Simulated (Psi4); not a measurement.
**ZnH2 (SMILES [H][Zn][H]): a first try and a second**

Wanted: the energy of ZnH2, SCS-DLPNO-MP2/heavy-aug-cc-pVTZ (density fitting, density fitting for correlation, pno convergence normal).

The results are computed with Psi4 1.11.

## (1) Starting point

The species is ZnH2 (3 atoms), meant as a singlet with charge 0. As SMILES, `[H][Zn][H]`. Geometry: a GFN2-xTB relaxation, a rough one for these elements and not checked as a minimum.

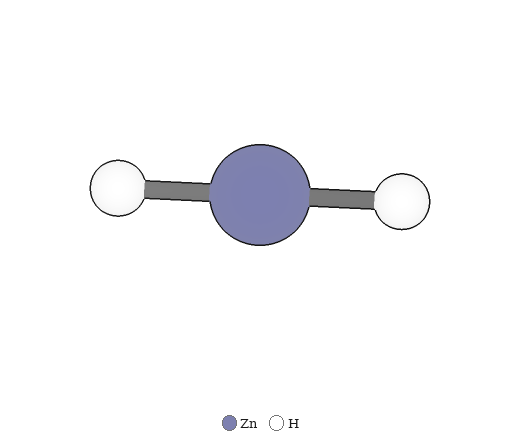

The structure, seen from a chosen angle (zinc blue, hydrogen white).

## (2) Try one

h2zn.inp

```
memory 1600 MB

molecule {
  0 1
  Zn     0.000210     0.000120    -0.000080
  H     -0.018120    -0.022340     1.498900
  H      0.017920     0.022220    -1.498820
  symmetry c1
}

set basis heavy-aug-cc-pVTZ
set freeze_core true
set pno_convergence normal
set scf_type df
set diis false
set scf_initial_accelerator none
set guess core
set maxiter 50

energy_value, wavefunction = energy('scs-dlpno-mp2', return_wfn=True)
```

Launch:

```bash
$ psi4 h2zn.inp h2zn.out -n 1
```

h2zn.out:

```text
Psi4 1.11 release

   => Loading Basis Set <=

    Name: HEAVY-AUG-CC-PVTZ
    Role: ORBITAL
    Keyword: BASIS

         ---------------------------------------------------------
                                   SCF
                              RHF Reference
                        1 Threads,   1525 MiB Core
         ---------------------------------------------------------

  ==> Geometry <==

    Molecular point group: c1
    Full point group: Cs

    Geometry (in Angstrom), charge = 0, multiplicity = 1:

       Center              X                  Y                   Z               Mass
    ------------   -----------------  -----------------  -----------------  -----------------
         ZN          -0.000010956833    -0.000003667973    -0.000000000000    63.929142010000
         H            0.027095053414     1.499011590491    -0.000000000000     1.007825032230
         H           -0.026400031037    -1.498778920792     0.000000000000     1.007825032230

  Running in c1 symmetry.

  Rotational constants: A = 67968048.17739  B =      3.72135  C =      3.72135 [cm^-1]
  Rotational constants: A = 2037630822856.24170  B = 111563.26498  C = 111563.25887 [MHz]
  Nuclear repulsion =   21.355811379207459

  Charge       = 0
  Multiplicity = 1
  Electrons    = 32
  Nalpha       = 16
  Nbeta        = 16

  ==> Algorithm <==

[... 60 lines left out ...]
   -------------------------------------------------------
    Irrep   Nso     Nmo     Nalpha   Nbeta   Ndocc  Nsocc
   -------------------------------------------------------
     A        121     121      16      16      16       0
   -------------------------------------------------------
    Total     121     121      16      16      16       0
   -------------------------------------------------------

  ==> Iterations <==

                           Total Energy        Delta E     RMS |[F,P]|

   @DF-RHF iter   1: -1619.54810708751688   -1.61955e+03   2.35046e-01
   @DF-RHF iter   2: -1590.97911322062714    2.85690e+01   1.04742e-01
   @DF-RHF iter   3: -1723.15549362351157   -1.32176e+02   1.57787e-01
[... 46 lines of this table left out ...]
   @DF-RHF iter  50: -1625.24753694987817    1.01706e+02   1.10978e-01

PsiException: Could not converge SCF iterations in 50 iterations.

  Failed to converge.

psi4.driver.p4util.exceptions.SCFConvergenceError: Could not converge SCF iterations in 50 iterations.

Printing out the relevant lines from the Psithon --> Python processed input file:
    core.set_global_option("SCF_TYPE", "df")
    core.set_global_option("DIIS", "false")
    core.set_global_option("SCF_INITIAL_ACCELERATOR", "none")
    core.set_global_option("GUESS", "core")
    core.set_global_option("MAXITER", 50)
--> energy_value, wavefunction = energy('scs-dlpno-mp2', return_wfn=True)

!------------------------------------------------------!
!                                                      !
!  Could not converge SCF iterations in 50 iterations. !
!                                                      !
!------------------------------------------------------!

    Psi4 run time: 0:00:04.56
```

Run time: 5.4 s. Hardware: 1 thread of Intel Xeon 6975P-C (Granite Rapids), shared host; peak memory 0.68 GiB.

## (3) Diagnosis

No converged result was reached.

The telling line is `Could not converge SCF iterations in 50 iterations.`. What is wrong: the convergence aids are set badly. The sound input differs in these keys, not all of which need be the cause: diis at its default in place of no; scf initial accelerator at its default in place of none; starting guess at its default in place of core.

## (4) Try two

job.inp

```
memory 1.6 GB

molecule molecule1 {
  0 1
  Zn     0.000210     0.000120    -0.000080
  H     -0.018120    -0.022340     1.498900
  H      0.017920     0.022220    -1.498820
  symmetry c1
}

set basis heavy-aug-cc-pVTZ
set freeze_core true
set pno_convergence normal
set scf_type df

energy("scs-dlpno-mp2")
```

Launch:

```bash
$ psi4 -i job.inp -o job.out -n 1
```

job.out:

```text
[...]
  Running in c1 symmetry.
[...]
  Nuclear repulsion =   21.355811379207459
[...]
  Multiplicity = 1
[...]
  Nalpha       = 16
  Nbeta        = 16
[...]
    Number of basis functions: 121
[...]
   @DF-RHF iter   1: -1776.93842292924705   -1.93505e+00   3.15612e-02 ADIIS/DIIS
[...]
    Orbital Energies [Eh]
    ---------------------
    Doubly Occupied:
       1A   -353.325715     2A    -44.388082     3A    -38.952571
       4A    -38.952571     5A    -38.949211     6A     -5.662591
       7A     -3.866192     8A     -3.866192     9A     -3.864757
      10A     -0.812454    11A     -0.812454    12A     -0.811162
      13A     -0.805212    14A     -0.805212    15A     -0.467803
      16A     -0.403452
[...]
  @DF-RHF Final Energy: -1778.96798078625079
   => Energetics <=
    Nuclear Repulsion Energy =             21.3558113792074593
    One-Electron Energy =               -2527.1563074294867874
    Two-Electron Energy =                 726.8325152640285296
    Total Energy =                      -1778.9679807862507914
[...]
 Multipole Moments:
 ------------------------------------------------------------------------------------
     Multipole            Electronic (a.u.)      Nuclear  (a.u.)        Total (a.u.)
 ------------------------------------------------------------------------------------
 L = 1.  Multiply by 2.5417464519 to convert [e a0] to [Debye]
 Dipole X            :         -0.0012213            0.0006922           -0.0005291
 Dipole Y            :         -0.0004291            0.0002317           -0.0001974
 Dipole Z            :         -0.0000000            0.0000000           -0.0000000
 Magnitude           :                                                    0.0005647
[...]
  @LMP2 iter   3:  -0.567777605066 -3.348e-08  1.191e-07
[...]
```

Wall time 9.6 s (1 thread of Intel Xeon 6975P-C (Granite Rapids), shared host); peak memory 0.74 GiB.

## (5) Outcome

Level: SCS-DLPNO-MP2/heavy-aug-cc-pVTZ (density fitting, density fitting for correlation, pno convergence normal).

| quantity | value |
| --- | --- |
| total energy | -1779.48259 Eh |
| HOMO energy (Hartree–Fock orbitals) | -10.98 eV |
| LUMO energy (Hartree–Fock orbitals) | 0.70 eV |
| HOMO–LUMO gap (Hartree–Fock orbitals) | 11.68 eV |
| correlation energy (9 core orbitals frozen) | -514.6 mEh |
